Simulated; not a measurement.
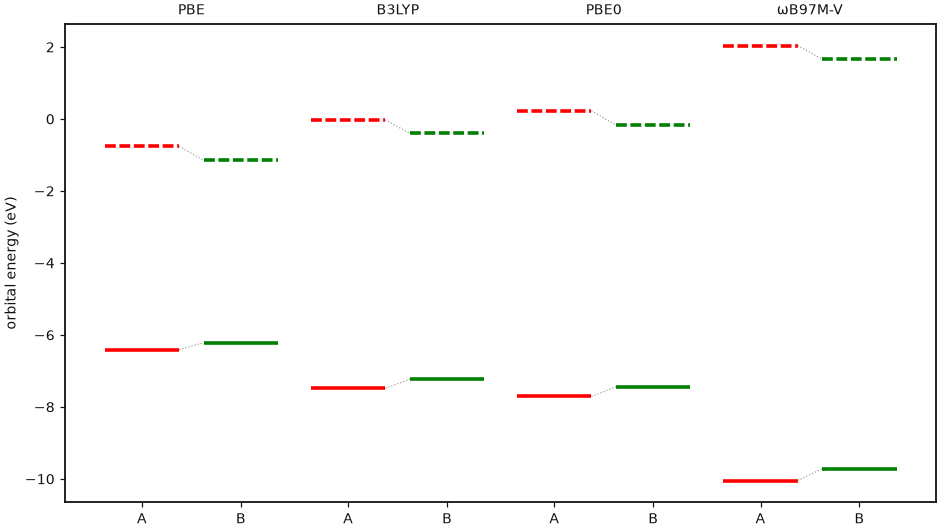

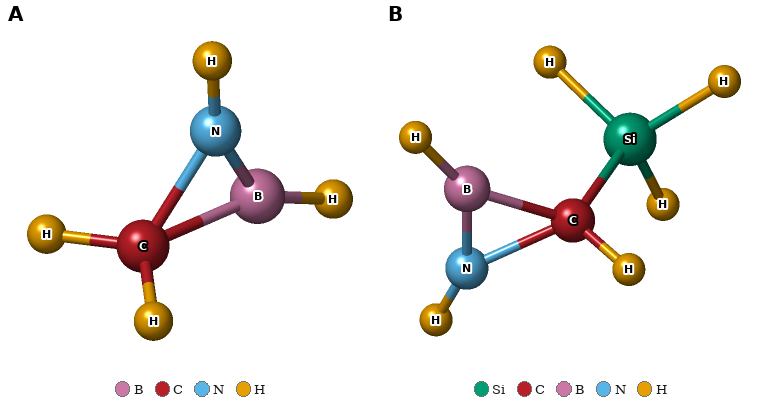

One change: A, CH₄BN (SMILES B1CN1), becomes B, CH₆BNSi (SMILES [SiH3][C@H]1BN1). H on C is replaced by SiH₃. HOMO (solid) and LUMO (dashed) computed in def2-TZVPP at PBE0-D4/def2-TZVP geometries, both minima by their frequencies, gas phase. Empty levels above zero depend strongly on the basis.

Question: What does the change do to HOMO and LUMO?

Answer: PBE: the HOMO rises by 0.20 eV, the LUMO falls by 0.39 eV, and the separation goes from 5.65 to 5.06 eV. B3LYP: the HOMO rises by 0.26 eV, the LUMO falls by 0.38 eV, and the separation goes from 7.46 to 6.83 eV. PBE0: the HOMO rises by 0.27 eV, the LUMO falls by 0.40 eV, and the separation goes from 7.94 to 7.27 eV. ωB97M-V: the HOMO rises by 0.34 eV, the LUMO falls by 0.37 eV, and the separation goes from 12.09 to 11.38 eV.

Question: Do the functionals agree on the effect?

Answer: They agree on the direction for both levels; the HOMO shift lies between 0.20 and 0.34 eV and the LUMO shift between −0.40 and −0.37 eV, while the separations themselves differ by up to 6.4 eV between functionals.
